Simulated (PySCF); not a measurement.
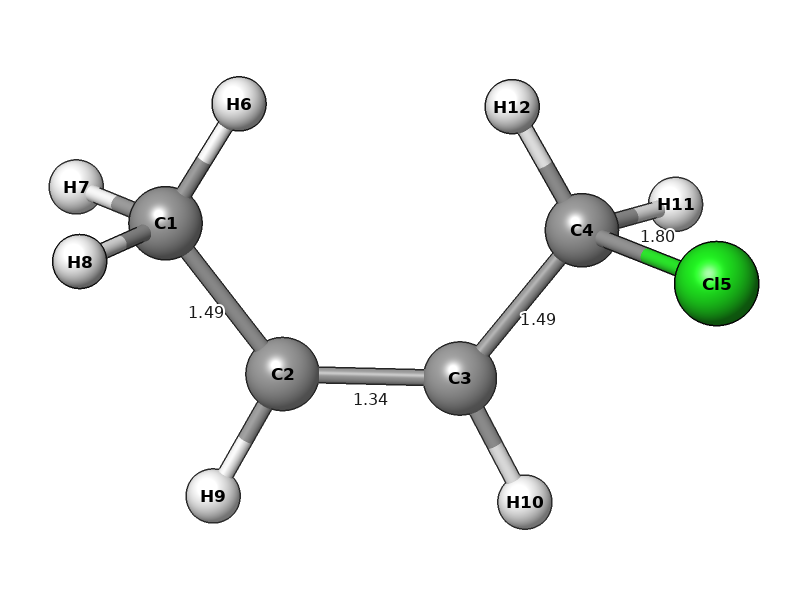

Bond lengths are marked in Å; every bond is drawn as one stick. Computed geometry: PBE0-D3(BJ)/def2-SVP optimisation. No frequency run is at hand to confirm it as a minimum.

### Which of the marked bonds are single, double, triple or aromatic?

C1–C2 single; C2–C3 double; C3–C4 single; C4–Cl5 single.

### Give the structure as SMILES.

C/C=C\CCl

Run time: the PBE0-D3(BJ)/def2-SVP geometry optimisation behind this (12 atoms in its input) took 66 s on one thread (processor not recorded).
